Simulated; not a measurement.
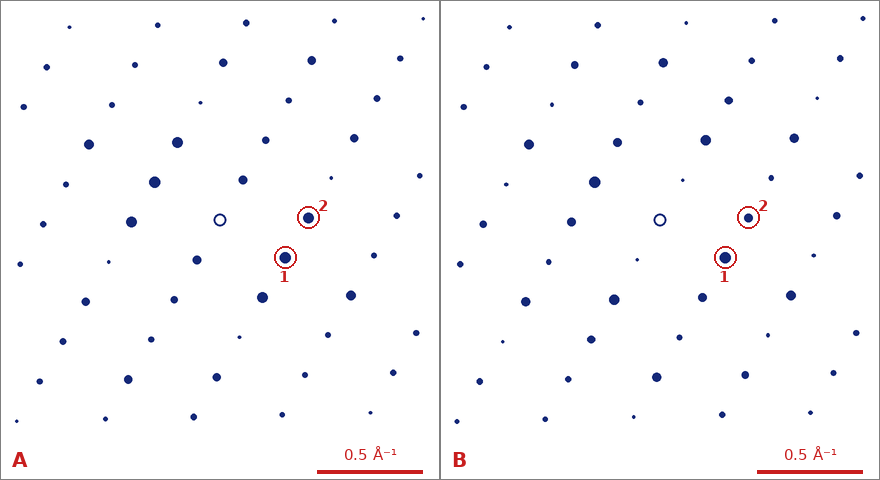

Kinematic electron diffraction patterns (200 kV, B = 0.5 Å², same scale) along [1-10] of the run's own cell, for the start and the end of one relaxation of LuSi2N2 with DFT, PAW plane waves, lda, spin-orbit. k mesh 5×5×5. The start is a generated model structure, and the relaxation ends in the nearest stationary point of its symmetry, not necessarily the ground state. Spot 1 is -1 -1 -1 and spot 2 is -1 -1 -2 in both.

Start structure:

```
N Lu Si
1.0
     0.00000    3.89987    0.00000
     3.89987    0.00000    0.00000
     1.94994    1.94994   -4.53128
N Lu Si
2 1 2
Direct
  0.75000 0.25000 0.50000
  0.25000 0.75000 0.50000
  0.00000 0.00000 0.00000
  0.37500 0.37500 0.25000
  0.62500 0.62500 0.75000
```

### Which pattern belongs to the start structure, and which to the relaxed one?

A is the start: its cell gives d(1) = 2.758 Å, d(2) = 2.356 Å and an angle of 31.3°. The spot positions hardly differ, so the intensities decide: those computed from the start structure match A, and B is the relaxed structure.

### Name reflections whose intensity changes strongly on relaxation.

0 0 1 goes from 36 to 0.11 % of the strongest spot; 0 0 4 goes from 35 to 7 % of the strongest spot; 0 0 2 goes from 18 to 67 % of the strongest spot.

### What did the relaxation do to the structure and the energy?

The cell was held fixed; with the mean shift removed, the atoms moved by up to 0.50 Å relative to the cell; the space group stayed I4/mmm (No. 139); the free energy fell by 340 meV an atom.

The run behind this (5 atoms in its input) took 79 s on 2 threads of Arm Neoverse V2, with a peak memory of 0.61 GiB. Command: `dft run input.yaml --threads 2 --pin off --max-ram 2560MiB --backend cpu --events-out ev --progress --plain --runs-dir out`. The host was shared, and the program was a development build.
